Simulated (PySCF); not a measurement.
# Rb₂: NMR shieldings, spin-spin couplings, relativistic core levels

What do calculations give for the NMR shieldings, spin-spin couplings, relativistic core levels of Rb₂ (`[Rb][Rb]`)?

Computed with PySCF 2.14.0 and routines of our own; the level stands in each step. Atoms count from 0.

## 1. The starting structure

2 atoms, charge 0, multiplicity 1; geometry from: GFN2-xTB.

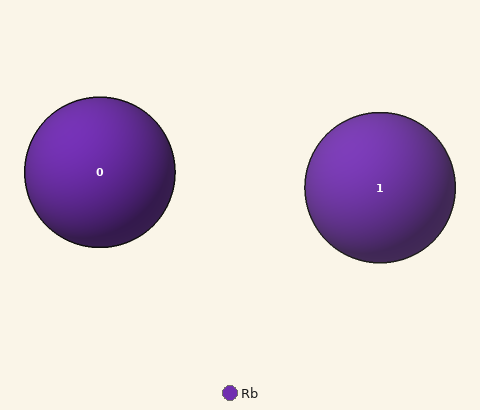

The starting geometry (rubidium purple); sticks join atoms by distance alone.

## 2. Geometry optimisation at PBE0-D3(BJ)/def2-SVP

What the job is given:

```
{"job": {"xc": "PBE0", "basis": "def2-SVP", "d3": "d3bj", "grid": 1, "maxiter": 30, "shake": 0.01, "kind": "geom"}, "charge": 0, "multiplicity": 1}
Rb     1.913130    -0.028000     0.000810
Rb    -1.895640    -0.000810    -0.012930
```

On the command line:

```console
OMP_NUM_THREADS=1 python heavy_run.py task.json out
```

One launch serves the whole session: the jobs run in the order shown.

Standard output:

```text
step   0  E = -48.17738884  max force = 0.006391
step   1  E = -48.17863174  max force = 0.004471
step   2  E = -48.17975889  max force = 0.002003
step   3  E = -48.18010013  max force = 0.000388
step   4  E = -48.18011706  max force = 0.000046
step   5  E = -48.18011758  max force = 0.000006
optimisation converged
```

Run time: 4.4 s. Hardware: 1 thread of Intel Xeon 6975P-C, shared host; peak memory 0.26 GiB.

Along the way:

```csv
step,energy from step 0 (eV),largest force component (eV/Å)
0,0.0000,0.3286
1,-0.0338,0.2299
2,-0.0645,0.1030
3,-0.0738,0.0200
4,-0.0742,0.0024
5,-0.0743,0.0003
```

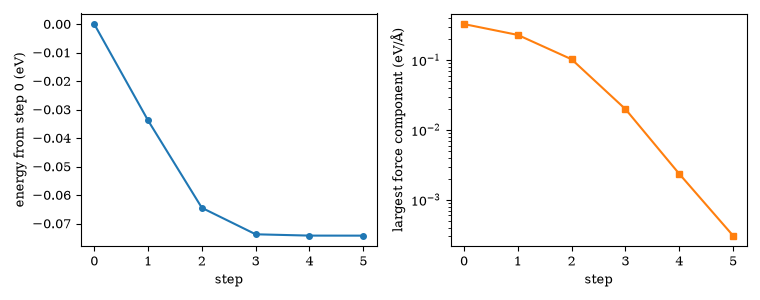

Energy and largest force along the relaxation.

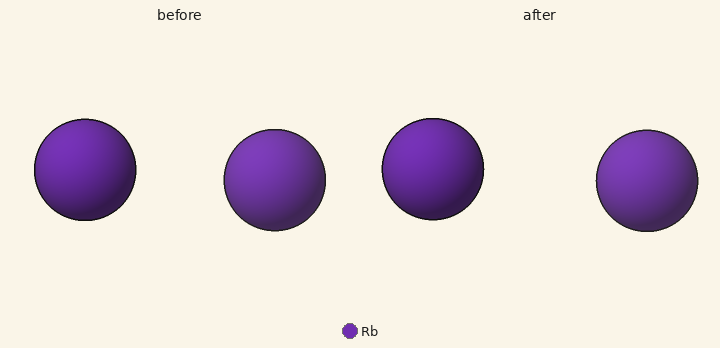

The geometry before (left) and after (right).

The bond:

```csv
bond,before (Å),after (Å),change (Å)
Rb0–Rb1,3.809,4.304,+0.495
```

The final coordinates are the input of the step that follows.

```csv
at the end point,value
point group (found at 0.08 Å tolerance),Dinfh
"rotational constants (GHz, main isotopes)","0.643, 0.643"
dipole moment (D),0.00
```

## 3. NMR shieldings: PBE0/pcJ-1 Rb:dyall-v2z, spin–orbit

What the job is given:

```
{"job": {"kind": "hnmr", "xc": "PBE0", "basis": {"default": "pcJ-1", "Rb": "dyall-v2z"}, "rel": "so"}, "charge": 0, "multiplicity": 1}
Rb     2.160795    -0.037566     0.003012
Rb    -2.142672     0.008159    -0.015432
```

With the program's defaults for keys left out, this is: PBE0/pcJ-1 Rb:dyall-v2z GIAO NMR shielding, X2C with spin-orbit coupling, screened-nuclear two-electron part, Gaussian nuclei, gas phase.

Standard output:

```text
spin-free SCF
coarse grid: 16176 points
cycle   1  E = -5961.4457725961  dE = -2.157e-01  |g| = 2.269e-01  |ddm| = 1.228e+00
cycle   2  E = -5961.4463532556  dE = -5.807e-04  |g| = 8.924e-02  |ddm| = 2.050e-01
cycle   3  E = -5961.4474451252  dE = -1.092e-03  |g| = 4.604e-02  |ddm| = 1.337e-01
cycle   4  E = -5961.4478776373  dE = -4.325e-04  |g| = 3.966e-03  |ddm| = 4.688e-02
cycle   5  E = -5961.4478789726  dE = -1.335e-06  |g| = 9.311e-04  |ddm| = 4.494e-03
final grid: 28088 points
cycle   6  E = -5961.4474926480  dE = -1.942e-06  |g| = 2.495e-03  |ddm| = 4.799e-03
cycle   7  E = -5961.4474926917  dE = -4.367e-08  |g| = 7.643e-04  |ddm| = 1.897e-03
cycle   8  E = -5961.4474927666  dE = -7.485e-08  |g| = 5.184e-04  |ddm| = 1.572e-03
cycle   9  E = -5961.4474928281  dE = -6.150e-08  |g| = 1.109e-05  |ddm| = 5.077e-04
cycle  10  E = -5961.4474928283  dE = -2.019e-10  |g| = 5.791e-06  |ddm| = 1.322e-04
converged SCF energy = -5961.4474928283
two-component SCF
cycle   1  E = -5961.2547753109  dE = -5.961e+03  |FDS-SDF| = 4.131e+01
cycle   2  E = -5961.6741783472  dE = -4.194e-01  |FDS-SDF| = 1.644e-01
cycle   3  E = -5961.6743902704  dE = -2.119e-04  |FDS-SDF| = 5.037e-03
cycle   4  E = -5961.6743916390  dE = -1.369e-06  |FDS-SDF| = 2.274e-03
cycle   5  E = -5961.6743917802  dE = -1.412e-07  |FDS-SDF| = 4.290e-04
cycle   6  E = -5961.6743917882  dE = -7.971e-09  |FDS-SDF| = 2.747e-05
converged, E = -5961.6743917882

Field gradients (au) and densities at the nuclei (bohr^-3)
atom        Vxx        Vyy        Vzz        centre      nuclear mean
  0 Rb     0.0222     0.0222    -0.0444      53336.184      52946.092
  1 Rb     0.0222     0.0222    -0.0444      53336.184      52946.092
without picture change
  0 Rb                          -0.0444                     96225.661
  1 Rb                          -0.0444                     96225.661

Core orbital energies (eV)
atom   shell        mean    spread
  0 Rb 1s       -15082.084   0.000
  0 Rb 2s        -2031.323   0.000
  0 Rb 3s         -308.668   0.000
  0 Rb 4s          -34.524   0.000
  0 Rb 2p1/2     -1840.411   0.000
  0 Rb 2p3/2     -1779.775   0.001
  0 Rb 3p1/2      -239.900   0.000
  0 Rb 3p3/2      -230.639   0.002
  0 Rb 4p1/2       -18.026   0.000
  0 Rb 4p3/2       -17.115   0.002
  0 Rb 3d3/2      -110.384   0.002
  0 Rb 3d5/2      -108.846   0.002
  1 Rb 1s       -15082.084   0.000
  1 Rb 2s        -2031.323   0.000
  1 Rb 3s         -308.668   0.000
  1 Rb 4s          -34.524   0.000
  1 Rb 2p1/2     -1840.411   0.000
  1 Rb 2p3/2     -1779.775   0.001
  1 Rb 3p1/2      -239.900   0.000
  1 Rb 3p3/2      -230.639   0.002
  1 Rb 4p1/2       -18.026   0.000
  1 Rb 4p3/2       -17.115   0.002
  1 Rb 3d3/2      -110.384   0.002
  1 Rb 3d5/2      -108.846   0.002

vertical triplet (scalar unrestricted SCF): 0.597 eV

Shielding tensors (ppm)
atom      isotropic    diamagn.    paramagn.     s11        s22        s33       span
  0 Rb     3622.29     3208.51      413.78    3557.84    3557.84    3751.19     193.35
  1 Rb     3622.29     3208.51      413.78    3557.84    3557.84    3751.18     193.35
```

It took 50 s on 1 thread of Intel Xeon 6975P-C, shared host; peak memory 1.1 GiB.

In short:

```csv
quantity,value
energy from spin-orbit coupling,-0.2269 Eh
```

## 4. Spin-spin couplings: PBE0/pcJ-1 Rb:dyall-v2z, spin–orbit

What the job is given:

```
{"job": {"kind": "hj", "xc": "PBE0", "basis": {"default": "pcJ-1", "Rb": "dyall-v2z"}, "rel": "so", "atoms": [0]}, "charge": 0, "multiplicity": 1}
Rb     2.160795    -0.037566     0.003012
Rb    -2.142672     0.008159    -0.015432
```

With the program's defaults for keys left out, this is: PBE0/pcJ-1 Rb:dyall-v2z indirect spin-spin coupling, X2C with spin-orbit coupling, screened-nuclear two-electron part, Gaussian nuclei, gas phase.

Standard output:

```text
spin-free SCF
coarse grid: 16176 points
cycle   1  E = -5961.4457725961  dE = -2.157e-01  |g| = 2.269e-01  |ddm| = 1.228e+00
cycle   2  E = -5961.4463532556  dE = -5.807e-04  |g| = 8.924e-02  |ddm| = 2.050e-01
cycle   3  E = -5961.4474451252  dE = -1.092e-03  |g| = 4.604e-02  |ddm| = 1.337e-01
cycle   4  E = -5961.4478776373  dE = -4.325e-04  |g| = 3.966e-03  |ddm| = 4.688e-02
cycle   5  E = -5961.4478789726  dE = -1.335e-06  |g| = 9.311e-04  |ddm| = 4.494e-03
final grid: 28088 points
cycle   6  E = -5961.4474926480  dE = -1.942e-06  |g| = 2.495e-03  |ddm| = 4.799e-03
cycle   7  E = -5961.4474926917  dE = -4.367e-08  |g| = 7.643e-04  |ddm| = 1.897e-03
cycle   8  E = -5961.4474927666  dE = -7.485e-08  |g| = 5.184e-04  |ddm| = 1.572e-03
cycle   9  E = -5961.4474928281  dE = -6.150e-08  |g| = 1.109e-05  |ddm| = 5.077e-04
cycle  10  E = -5961.4474928283  dE = -2.019e-10  |g| = 5.791e-06  |ddm| = 1.322e-04
converged SCF energy = -5961.4474928283
two-component SCF
cycle   1  E = -5961.2547753109  dE = -5.961e+03  |FDS-SDF| = 4.131e+01
cycle   2  E = -5961.6741783472  dE = -4.194e-01  |FDS-SDF| = 1.644e-01
cycle   3  E = -5961.6743902704  dE = -2.119e-04  |FDS-SDF| = 5.037e-03
cycle   4  E = -5961.6743916390  dE = -1.369e-06  |FDS-SDF| = 2.274e-03
cycle   5  E = -5961.6743917802  dE = -1.412e-07  |FDS-SDF| = 4.290e-04
cycle   6  E = -5961.6743917882  dE = -7.971e-09  |FDS-SDF| = 2.747e-05
converged, E = -5961.6743917882

Indirect spin-spin couplings
  i        j     bonds      J/Hz   K/1e19 T2/J   anisotropy/Hz
  0  85Rb   1  85Rb   1     4069.76    36091.48       -77.5
```

Run time: 44 s. Hardware: 1 thread of Intel Xeon 6975P-C, shared host; peak memory 0.71 GiB.

In short:

```csv
quantity,value
energy from spin-orbit coupling,-0.2269 Eh
```

## 5. Relativistic core levels: PBE0/pcJ-1 Rb:dyall-v2z, spin–orbit

What the job is given:

```
{"job": {"kind": "hxps", "xc": "PBE0", "basis": {"default": "pcJ-1", "Rb": "dyall-v2z"}, "rel": "so", "holes": [[0, "3d"]]}, "charge": 0, "multiplicity": 1}
Rb     2.160795    -0.037566     0.003012
Rb    -2.142672     0.008159    -0.015432
```

Method: PBE0/pcJ-1 Rb:dyall-v2z core ionisation, delta-SCF with one localised hole, X2C with spin-orbit coupling, screened-nuclear two-electron part, Gaussian nuclei, gas phase.

Standard output:

```text
spin-free SCF
coarse grid: 16176 points
cycle   1  E = -5961.4457725961  dE = -2.157e-01  |g| = 2.269e-01  |ddm| = 1.228e+00
cycle   2  E = -5961.4463532556  dE = -5.807e-04  |g| = 8.924e-02  |ddm| = 2.050e-01
cycle   3  E = -5961.4474451252  dE = -1.092e-03  |g| = 4.604e-02  |ddm| = 1.337e-01
cycle   4  E = -5961.4478776373  dE = -4.325e-04  |g| = 3.966e-03  |ddm| = 4.688e-02
cycle   5  E = -5961.4478789726  dE = -1.335e-06  |g| = 9.311e-04  |ddm| = 4.494e-03
final grid: 28088 points
cycle   6  E = -5961.4474926480  dE = -1.942e-06  |g| = 2.495e-03  |ddm| = 4.799e-03
cycle   7  E = -5961.4474926917  dE = -4.367e-08  |g| = 7.643e-04  |ddm| = 1.897e-03
cycle   8  E = -5961.4474927666  dE = -7.485e-08  |g| = 5.184e-04  |ddm| = 1.572e-03
cycle   9  E = -5961.4474928281  dE = -6.150e-08  |g| = 1.109e-05  |ddm| = 5.077e-04
cycle  10  E = -5961.4474928283  dE = -2.019e-10  |g| = 5.791e-06  |ddm| = 1.322e-04
converged SCF energy = -5961.4474928283
two-component SCF
cycle   1  E = -5961.2547753109  dE = -5.961e+03  |FDS-SDF| = 4.131e+01
cycle   2  E = -5961.6741783472  dE = -4.194e-01  |FDS-SDF| = 1.644e-01
cycle   3  E = -5961.6743902704  dE = -2.119e-04  |FDS-SDF| = 5.037e-03
cycle   4  E = -5961.6743916390  dE = -1.369e-06  |FDS-SDF| = 2.274e-03
cycle   5  E = -5961.6743917802  dE = -1.412e-07  |FDS-SDF| = 4.290e-04
cycle   6  E = -5961.6743917882  dE = -7.971e-09  |FDS-SDF| = 2.747e-05
converged, E = -5961.6743917882

Field gradients (au) and densities at the nuclei (bohr^-3)
atom        Vxx        Vyy        Vzz        centre      nuclear mean
  0 Rb     0.0222     0.0222    -0.0444      53336.184      52946.092
  1 Rb     0.0222     0.0222    -0.0444      53336.184      52946.092
without picture change
  0 Rb                          -0.0444                     96225.661
  1 Rb                          -0.0444                     96225.661

Core orbital energies (eV)
atom   shell        mean    spread
  0 Rb 1s       -15082.084   0.000
  0 Rb 2s        -2031.323   0.000
  0 Rb 3s         -308.668   0.000
  0 Rb 4s          -34.524   0.000
  0 Rb 2p1/2     -1840.411   0.000
  0 Rb 2p3/2     -1779.775   0.001
  0 Rb 3p1/2      -239.900   0.000
  0 Rb 3p3/2      -230.639   0.002
  0 Rb 4p1/2       -18.026   0.000
  0 Rb 4p3/2       -17.115   0.002
  0 Rb 3d3/2      -110.384   0.002
  0 Rb 3d5/2      -108.846   0.002
  1 Rb 1s       -15082.084   0.000
  1 Rb 2s        -2031.323   0.000
  1 Rb 3s         -308.668   0.000
  1 Rb 4s          -34.524   0.000
  1 Rb 2p1/2     -1840.411   0.000
  1 Rb 2p3/2     -1779.775   0.001
  1 Rb 3p1/2      -239.900   0.000
  1 Rb 3p3/2      -230.639   0.002
  1 Rb 4p1/2       -18.026   0.000
  1 Rb 4p3/2       -17.115   0.002
  1 Rb 3d3/2      -110.384   0.002
  1 Rb 3d5/2      -108.846   0.002

hole in 3d5/2 of atom 0
cycle   1  E = -5957.0335930057  dE = -5.957e+03  |FDS-SDF| = 2.433e+00
cycle   2  E = -5957.2676680157  dE = -2.341e-01  |FDS-SDF| = 2.058e+00
cycle   3  E = -5957.4332045241  dE = -1.655e-01  |FDS-SDF| = 1.177e-01
cycle   4  E = -5957.4353165213  dE = -2.112e-03  |FDS-SDF| = 2.024e-02
cycle   5  E = -5957.4353937492  dE = -7.723e-05  |FDS-SDF| = 8.186e-03
cycle   6  E = -5957.4354109465  dE = -1.720e-05  |FDS-SDF| = 1.626e-03
cycle   7  E = -5957.4355034771  dE = -9.253e-05  |FDS-SDF| = 8.699e-03
cycle   8  E = -5957.4354129054  dE =  9.057e-05  |FDS-SDF| = 1.141e-03
cycle   9  E = -5957.4354186145  dE = -5.709e-06  |FDS-SDF| = 2.233e-03
cycle  10  E = -5957.4354115215  dE =  7.093e-06  |FDS-SDF| = 2.398e-04
cycle  11  E = -5957.4354126170  dE = -1.095e-06  |FDS-SDF| = 9.424e-04
cycle  12  E = -5957.4354118343  dE =  7.827e-07  |FDS-SDF| = 5.027e-04
cycle  13  E = -5957.4354115624  dE =  2.718e-07  |FDS-SDF| = 5.262e-05
cycle  14  E = -5957.4354115839  dE = -2.140e-08  |FDS-SDF| = 9.336e-05
converged, E = -5957.4354115839

Core binding energies (eV)
atom   line    delta-SCF   -orbital   splitting
  0 Rb 3d5/2     115.348     108.85     1.537
```

Wall time 33 s (1 thread of Intel Xeon 6975P-C, shared host); peak memory 0.84 GiB.

From this job:

```csv
quantity,value
energy from spin-orbit coupling,-0.2269 Eh
```

## 6. NMR shieldings: PBE0/pcJ-1 Rb:dyall-v2z, non-relativistic

What the job is given:

```
{"job": {"kind": "hnmr", "xc": "PBE0", "basis": {"default": "pcJ-1", "Rb": "dyall-v2z"}, "rel": "nr"}, "charge": 0, "multiplicity": 1}
Rb     2.160795    -0.037566     0.003012
Rb    -2.142672     0.008159    -0.015432
```

Level: PBE0/pcJ-1 Rb:dyall-v2z GIAO NMR shielding, non-relativistic, Gaussian nuclei, gas phase.

Standard output:

```text
non-relativistic SCF
coarse grid: 16176 points
cycle   1  E = -5879.5488553027  dE = -6.010e+01  |g| = 3.876e+00  |ddm| = 1.451e+00
cycle   2  E = -5879.5801050153  dE = -3.125e-02  |g| = 1.335e+00  |ddm| = 4.695e-01
cycle   3  E = -5879.6137570563  dE = -3.365e-02  |g| = 5.386e-01  |ddm| = 3.602e-01
cycle   4  E = -5879.6223125882  dE = -8.556e-03  |g| = 2.193e-02  |ddm| = 1.294e-01
cycle   5  E = -5879.6223389429  dE = -2.635e-05  |g| = 2.032e-03  |ddm| = 1.510e-02
cycle   6  E = -5879.6223395976  dE = -6.547e-07  |g| = 1.375e-04  |ddm| = 3.327e-03
final grid: 28088 points
cycle   7  E = -5879.6221960885  dE = -8.078e-08  |g| = 3.320e-04  |ddm| = 1.942e-03
cycle   8  E = -5879.6221960944  dE = -5.910e-09  |g| = 4.891e-05  |ddm| = 7.203e-04
converged SCF energy = -5879.6221960944
check of the scalar solution
cycle   1  E = -5879.6221960944  dE = -5.880e+03  |FDS-SDF| = 4.891e-05
cycle   2  E = -5879.6221960952  dE = -7.913e-10  |FDS-SDF| = 4.406e-05
converged, E = -5879.6221960952

Field gradients (au) and densities at the nuclei (bohr^-3)
atom        Vxx        Vyy        Vzz        centre      nuclear mean
  0 Rb     0.0197     0.0197    -0.0395      34855.042      34791.265
  1 Rb     0.0197     0.0197    -0.0395      34855.042      34791.265

Core orbital energies (eV)
atom   shell        mean    spread
  0 Rb 1s       -14808.104   0.000
  0 Rb 2s        -1967.263   0.000
  0 Rb 3s         -297.782   0.000
  0 Rb 4s          -33.440   0.000
  0 Rb 2p        -1784.583   0.001
  0 Rb 3p         -231.397   0.003
  0 Rb 4p          -17.481   0.000
  0 Rb 3d         -111.859   0.003
  1 Rb 1s       -14808.104   0.000
  1 Rb 2s        -1967.263   0.000
  1 Rb 3s         -297.782   0.000
  1 Rb 4s          -33.440   0.000
  1 Rb 2p        -1784.583   0.001
  1 Rb 3p         -231.397   0.003
  1 Rb 4p          -17.481   0.000
  1 Rb 3d         -111.859   0.003

Shielding tensors (ppm)
atom      isotropic    diamagn.    paramagn.     s11        s22        s33       span
  0 Rb     3252.11     3368.06     -115.95    3193.61    3193.61    3369.10     175.49
  1 Rb     3252.11     3368.06     -115.95    3193.61    3193.61    3369.10     175.49
```

Wall time 12 s (1 thread of Intel Xeon 6975P-C, shared host); peak memory 0.9 GiB.

(Part 1 of 2 ends here.)
